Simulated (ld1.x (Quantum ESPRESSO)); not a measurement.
**Pseudopotential generation for Cf**

- system: californium (Cf, Z = 98), core [Xe] 4f14 5d10 6s2, reference valence 5f10 6p6 6d0 7s1.75 7p0 (an ion of charge +0.25), valence charge 18.
- method: PAW potential, LDA (PZ), scalar-relativistic, made with ld1.x (Quantum ESPRESSO) 7.5

Input file:
```
 &input
   title='Cf', zed=98., rel=1, dft='PZ', iswitch=3,
   config='[Rn] 5f10 6d0 7s1.75 7p0',
   nld=4, rlderiv=4.65, eminld=-4.0, emaxld=5.0, deld=0.02
 /
 &inputp
   pseudotype=3, lpaw=.true., tm=.true., lloc=-1, rcloc=2.10,
   nlcc=.true., new_core_ps=.true.,
   which_augfun='BESSEL', rmatch_augfun=1.25,
   file_pseudopw='Cf.UPF', file_wfcaegen='ae.wfc', file_wfcncgen='nc.wfc', file_beta='beta', file_chi='chi', file_wfcusgen='us.wfc'
 /
8
7S  1  0   1.75   0.00  2.25  2.65  0.0
7S  1  0   0.00   3.20  2.25  2.65  0.0
6P  2  1   6.00   0.00  2.60  3.20  0.0
7P  3  1   0.00   0.00  2.60  3.20  0.0
6D  3  2   0.00   0.00  3.80  4.30  0.0
6D  3  2   0.00   2.30  3.80  4.30  0.0
5F  4  3  10.00   0.00  1.25  1.65  0.0
5F  4  3   0.00   0.20  1.25  1.65  0.0
 &test
   configts(1)='5f10 6p6 6d0 7s1.75 7p0'
 /
```

Launched with:
```bash
ld1.x < Cf.in > Cf.out
```

Log:
```
     Program LD1 v.7.5
     --------------------------- All-electron run ----------------------------

     Cf
     scalar relativistic calculation

     atomic number is 98.00
     dft =PZ   lsd =0 sic =0 latt =0  beta=0.20 tr2=1.0E-14
     Exchange-correlation= PZ
                           (   1   1   0   0   0   0   0)
     mesh =1297 r(mesh) = 100.99111 a.u. xmin = -7.00 dx = 0.01250
     1 Ry =  13.60569312 eV, c = 137.03599908

     n l     nl                  e(Ry)          e(Ha)          e(eV)
     1 0     1S 1( 2.00)     -9976.5998     -4988.2999   -135738.5548
     2 0     2S 1( 2.00)     -1912.0628      -956.0314    -26014.9403
     2 1     2P 1( 6.00)     -1548.1122      -774.0561    -21063.1393
     3 0     3S 1( 2.00)      -492.3675      -246.1838     -6699.0014
     3 1     3P 1( 6.00)      -392.9514      -196.4757     -5346.3758
     4 0     4S 1( 2.00)      -129.9490       -64.9745     -1768.0466
     4 1     4P 1( 6.00)       -97.5988       -48.7994     -1327.8992
     3 2     3D 1(10.00)      -315.5864      -157.7932     -4293.7722
     5 0     5S 1( 2.00)       -29.7137       -14.8568      -404.2751
     5 1     5P 1( 6.00)       -19.3843        -9.6922      -263.7373
     4 2     4D 1(10.00)       -68.1699       -34.0849      -927.4987
     6 0     6S 1( 2.00)        -4.2733        -2.1367       -58.1417
     5 2     5D 1(10.00)        -9.4095        -4.7047      -128.0225
     4 3     4F 1(14.00)       -38.0059       -19.0030      -517.0969
     6 1     6P 1( 6.00)        -1.9049        -0.9524       -25.9171
     5 3     5F 1(10.00)        -0.4254        -0.2127        -5.7880
     6 2     6D 1( 0.00)        -0.1676        -0.0838        -2.2806
     7 0     7S 1( 1.75)        -0.4031        -0.2016        -5.4848
     7 1     7P 1( 0.00)        -0.1417        -0.0709        -1.9282

     final scf error:  1.4E-15 reached in  28 iterations

     Etot =  -65859.397715 Ry,  -32929.698857 Ha, -896062.754573 eV

     Ekin =   79969.487855 Ry,   39984.743927 Ha, 1088040.310955 eV
     Encl = -169078.792693 Ry,  -84539.396347 Ha,-2300434.166992 eV
     Eh   =   24278.808257 Ry,   12139.404129 Ha,  330330.014539 eV
     Exc  =   -1028.901133 Ry,    -514.450567 Ha,  -13998.913075 eV

     normalization and overlap integrals

     s(1S/1S) =  1.000000  <r> =   0.0124  <r2> =    0.0002  r(max) =   0.0072
     s(2S/2S) =  1.000000  <r> =   0.0519  <r2> =    0.0032  r(max) =   0.0435
     s(2P/2P) =  1.000000  <r> =   0.0494  <r2> =    0.0030  r(max) =   0.0379
     s(3S/3S) =  1.000000  <r> =   0.1342  <r2> =    0.0207  r(max) =   0.1243
     s(3P/3P) =  1.000000  <r> =   0.1401  <r2> =    0.0228  r(max) =   0.1291
     s(4S/4S) =  1.000000  <r> =   0.2888  <r2> =    0.0941  r(max) =   0.2767
     s(4P/4P) =  1.000000  <r> =   0.3142  <r2> =    0.1121  r(max) =   0.2982
     s(3D/3D) =  1.000000  <r> =   0.1279  <r2> =    0.0191  r(max) =   0.1057
     s(5S/5S) =  1.000000  <r> =   0.5883  <r2> =    0.3869  r(max) =   0.5641
     s(5P/5P) =  1.000000  <r> =   0.6668  <r2> =    0.4991  r(max) =   0.6313
     s(4D/4D) =  1.000000  <r> =   0.3249  <r2> =    0.1213  r(max) =   0.3020
     s(6S/6S) =  1.000000  <r> =   1.3001  <r2> =    1.8912  r(max) =   1.1794
     s(5D/5D) =  1.000000  <r> =   0.7731  <r2> =    0.6790  r(max) =   0.7065
     s(4F/4F) =  1.000000  <r> =   0.3157  <r2> =    0.1159  r(max) =   0.2567
     s(6P/6P) =  1.000000  <r> =   1.6601  <r2> =    3.1184  r(max) =   1.4406
     s(5F/5F) =  1.000000  <r> =   1.2023  <r2> =    1.8317  r(max) =   0.8737
     s(6D/6D) =  1.000000  <r> =   3.4842  <r2> =   14.9866  r(max) =   2.3751
     s(7S/7S) =  1.000000  <r> =   3.7827  <r2> =   16.2092  r(max) =   3.2060
     s(7P/7P) =  1.000000  <r> =   5.6949  <r2> =   37.0183  r(max) =   4.7828

     ------------------------ End of All-electron run ------------------------

     --------------------- Generating PAW atomic setup --------------------

      Generating local potential from pseudized AE potential:
      Matching radius rcloc =   2.1000

      Local pseudo, rcloc= 2.096 Estimated cut-off energy=     5.69 Ry

      Computing core charge for nlcc:

       r > 0.90 : true rho core
      Core charge pseudized with two Bessel functions
      Integrated core pseudo-charge :  31.79
      Wfc-us  7S rcutus= 2.625  Estimated cut-off energy=    17.32 Ry
      Wfc-us  7S rcutus= 2.625  Estimated cut-off energy=    10.90 Ry
      Wfc-us  6P rcutus= 3.206  Estimated cut-off energy=     8.62 Ry
      Wfc-us  7P rcutus= 3.206  Estimated cut-off energy=    16.15 Ry
      Wfc-us  6D rcutus= 4.328  Estimated cut-off energy=     6.18 Ry
      Wfc-us  6D rcutus= 4.328  Estimated cut-off energy=     8.86 Ry
      Wfc-us  5F rcutus= 1.632  Estimated cut-off energy=    59.77 Ry
      Wfc-us  5F rcutus= 1.632  Estimated cut-off energy=    66.30 Ry

     Required augmentation: BESSEL   radius:    1.250000
     Suggested rho cutoff for augmentation:  98.08 Ry

     Estimated PAW energy =-1191.245460 Ryd

     The PAW screened D coefficients
     3.68361     0.26444     0.00000     0.00000     0.00000     0.00000
     0.00000     0.00000
     0.26444     0.66505     0.00000     0.00000     0.00000     0.00000
     0.00000     0.00000
     0.00000     0.00000    -0.83176     0.98158     0.00000     0.00000
     0.00000     0.00000
     0.00000     0.00000     0.98158     1.04903     0.00000     0.00000
     0.00000     0.00000
     0.00000     0.00000     0.00000     0.00000    -0.07387     0.03865
     0.00000     0.00000
     0.00000     0.00000     0.00000     0.00000     0.03865     0.33432
     0.00000     0.00000
     0.00000     0.00000     0.00000     0.00000     0.00000     0.00000
    -2.87810    -1.57455
     0.00000     0.00000     0.00000     0.00000     0.00000     0.00000
    -1.57455    -0.85886

     The PAW descreened D coefficients (US)
    -2.96192     0.80872     0.00000     0.00000     0.00000     0.00000
     0.00000     0.00000
     0.80872     0.31501     0.00000     0.00000     0.00000     0.00000
     0.00000     0.00000
     0.00000     0.00000     9.11430    -3.31873     0.00000     0.00000
     0.00000     0.00000
     0.00000     0.00000    -3.31873    -5.50555     0.00000     0.00000
     0.00000     0.00000
     0.00000     0.00000     0.00000     0.00000     5.74240     4.42903
     0.00000     0.00000
     0.00000     0.00000     0.00000     0.00000     4.42903     0.83783
     0.00000     0.00000
     0.00000     0.00000     0.00000     0.00000     0.00000     0.00000
     3.92428     2.45915
     0.00000     0.00000     0.00000     0.00000     0.00000     0.00000
     2.45915     1.54307

     ------------------- End of pseudopotential generation -------------------

     --------------------------- All-electron run ----------------------------

     Cf
     scalar relativistic calculation

     atomic number is 98.00
     dft = SLA  PZ   NOGX NOGC   lsd =0 sic =0 latt =0  beta=0.20 tr2=1.0E-14
     Exchange-correlation=  SLA  PZ   NOGX NOGC
                           (   1   1   0   0   0   0   0)
     mesh =1297 r(mesh) = 100.99111 a.u. xmin = -7.00 dx = 0.01250
     1 Ry =  13.60569312 eV, c = 137.03599908

     n l     nl                  e(Ry)          e(Ha)          e(eV)
     1 0     1S 1( 2.00)     -9976.5998     -4988.2999   -135738.5548
     2 0     2S 1( 2.00)     -1912.0628      -956.0314    -26014.9403
     2 1     2P 1( 6.00)     -1548.1122      -774.0561    -21063.1393
     3 0     3S 1( 2.00)      -492.3675      -246.1838     -6699.0014
     3 1     3P 1( 6.00)      -392.9514      -196.4757     -5346.3758
     4 0     4S 1( 2.00)      -129.9490       -64.9745     -1768.0466
     4 1     4P 1( 6.00)       -97.5988       -48.7994     -1327.8992
     3 2     3D 1(10.00)      -315.5864      -157.7932     -4293.7722
     5 0     5S 1( 2.00)       -29.7137       -14.8568      -404.2751
     5 1     5P 1( 6.00)       -19.3843        -9.6922      -263.7373
     4 2     4D 1(10.00)       -68.1699       -34.0849      -927.4987
     6 0     6S 1( 2.00)        -4.2733        -2.1367       -58.1417
     5 2     5D 1(10.00)        -9.4095        -4.7047      -128.0225
     4 3     4F 1(14.00)       -38.0059       -19.0030      -517.0969
     6 1     6P 1( 6.00)        -1.9049        -0.9524       -25.9171
     5 3     5F 1(10.00)        -0.4254        -0.2127        -5.7880
     6 2     6D 1( 0.00)        -0.1676        -0.0838        -2.2806
     7 0     7S 1( 1.75)        -0.4031        -0.2016        -5.4848
     7 1     7P 1( 0.00)        -0.1417        -0.0709        -1.9282

     final scf error:  1.4E-15 reached in  28 iterations

     Etot =  -65859.397715 Ry,  -32929.698857 Ha, -896062.754573 eV

     Ekin =   79969.487855 Ry,   39984.743927 Ha, 1088040.310955 eV
     Encl = -169078.792693 Ry,  -84539.396347 Ha,-2300434.166992 eV
     Eh   =   24278.808257 Ry,   12139.404129 Ha,  330330.014539 eV
     Exc  =   -1028.901133 Ry,    -514.450567 Ha,  -13998.913075 eV

     normalization and overlap integrals

     s(1S/1S) =  1.000000  <r> =   0.0124  <r2> =    0.0002  r(max) =   0.0072
     s(2S/2S) =  1.000000  <r> =   0.0519  <r2> =    0.0032  r(max) =   0.0435
     s(2P/2P) =  1.000000  <r> =   0.0494  <r2> =    0.0030  r(max) =   0.0379
     s(3S/3S) =  1.000000  <r> =   0.1342  <r2> =    0.0207  r(max) =   0.1243
     s(3P/3P) =  1.000000  <r> =   0.1401  <r2> =    0.0228  r(max) =   0.1291
     s(4S/4S) =  1.000000  <r> =   0.2888  <r2> =    0.0941  r(max) =   0.2767
     s(4P/4P) =  1.000000  <r> =   0.3142  <r2> =    0.1121  r(max) =   0.2982
     s(3D/3D) =  1.000000  <r> =   0.1279  <r2> =    0.0191  r(max) =   0.1057
     s(5S/5S) =  1.000000  <r> =   0.5883  <r2> =    0.3869  r(max) =   0.5641
     s(5P/5P) =  1.000000  <r> =   0.6668  <r2> =    0.4991  r(max) =   0.6313
     s(4D/4D) =  1.000000  <r> =   0.3249  <r2> =    0.1213  r(max) =   0.3020
     s(6S/6S) =  1.000000  <r> =   1.3001  <r2> =    1.8912  r(max) =   1.1794
     s(5D/5D) =  1.000000  <r> =   0.7731  <r2> =    0.6790  r(max) =   0.7065
     s(4F/4F) =  1.000000  <r> =   0.3157  <r2> =    0.1159  r(max) =   0.2567
     s(6P/6P) =  1.000000  <r> =   1.6601  <r2> =    3.1184  r(max) =   1.4406
     s(5F/5F) =  1.000000  <r> =   1.2023  <r2> =    1.8317  r(max) =   0.8737
     s(6D/6D) =  1.000000  <r> =   3.4842  <r2> =   14.9866  r(max) =   2.3751
     s(7S/7S) =  1.000000  <r> =   3.7827  <r2> =   16.2092  r(max) =   3.2060
     s(7P/7P) =  1.000000  <r> =   5.6949  <r2> =   37.0183  r(max) =   4.7828

     ------------------------ End of All-electron run ------------------------

     Computing logarithmic derivative in   4.63577

       Warning: n=1, l=0 expected 0 nodes, found 1
       Setting wfc to zero for this iteration
       (This warning will only be printed once per wavefunction)

       Zero norm: self consistency problem; state:  4 (l=  0, j=0.0)

       Warning: n=2, l=1 expected 0 nodes, found 2
       Setting wfc to zero for this iteration
       (This warning will only be printed once per wavefunction)

       Zero norm: self consistency problem; state:  4 (l=  0, j=0.0)
       Zero norm: self consistency problem; state:  4 (l=  0, j=0.0)

       Warning: n=4, l=3 expected 0 nodes, found 1
       Setting wfc to zero for this iteration
       (This warning will only be printed once per wavefunction)

       Zero norm: self consistency problem; state:  1 (l=  3, j=0.0)
       Zero norm: self consistency problem; state:  4 (l=  0, j=0.0)
       Zero norm: self consistency problem; state:  4 (l=  0, j=0.0)
       Zero norm: self consistency problem; state:  4 (l=  0, j=0.0)
       Zero norm: self consistency problem; state:  4 (l=  0, j=0.0)
       Zero norm: self consistency problem; state:  1 (l=  3, j=0.0)
       Zero norm: self consistency problem; state:  2 (l=  1, j=0.0)
       Zero norm: self consistency problem; state:  4 (l=  0, j=0.0)
       Zero norm: self consistency problem; state:  4 (l=  0, j=0.0)

 %%%%%%%%%%%%%%%%%%%%%%%%%%%%%%%%%%%%%%%%%%%%%%%%%%%%%%%%%%%%%%%%%%%%%%%%%%%%%%
     Error in routine new_paw_hamiltonian (1):
     negative rho
 %%%%%%%%%%%%%%%%%%%%%%%%%%%%%%%%%%%%%%%%%%%%%%%%%%%%%%%%%%%%%%%%%%%%%%%%%%%%%%

     stopping ...
```

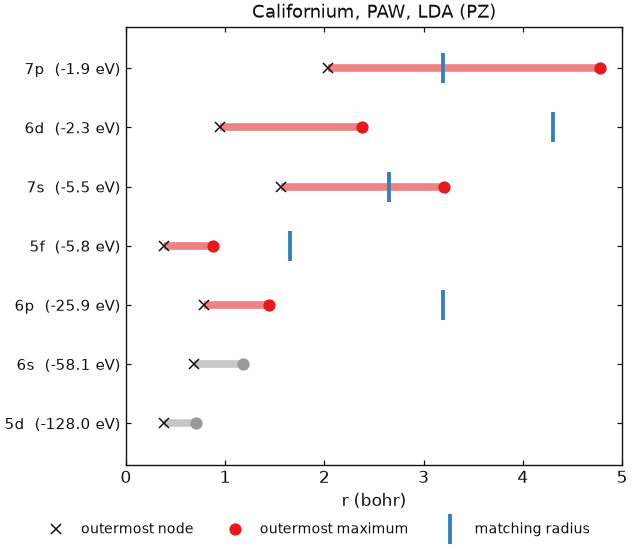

Outer shells of the all-electron reference atom: each bar runs from the outermost node (or the nucleus) to the outermost maximum of u(r); the tick is the radius chosen for the pseudo-wave. Shells without a tick have no pseudo-wave of their own. Levels, nodes and maxima are from ld1.x, scalar-relativistic.

- Radii against the shells: 6p: 3.20 bohr, outside the maximum; 5f: 1.65 bohr, outside the maximum; 7s: 2.65 bohr, between node and maximum; 6d: 4.30 bohr, outside the maximum; 7p: 3.20 bohr, between node and maximum.

Outcome:

- outcome: ended with an error
- hardware: 1 CPU thread, shared host
- wall time: 1.2 s

What went wrong:

The generator stopped with the message “new_paw_hamiltonian: negative rho”. In words: the spherical valence density built from the smooth waves and the augmentation charge turned negative at some radius.
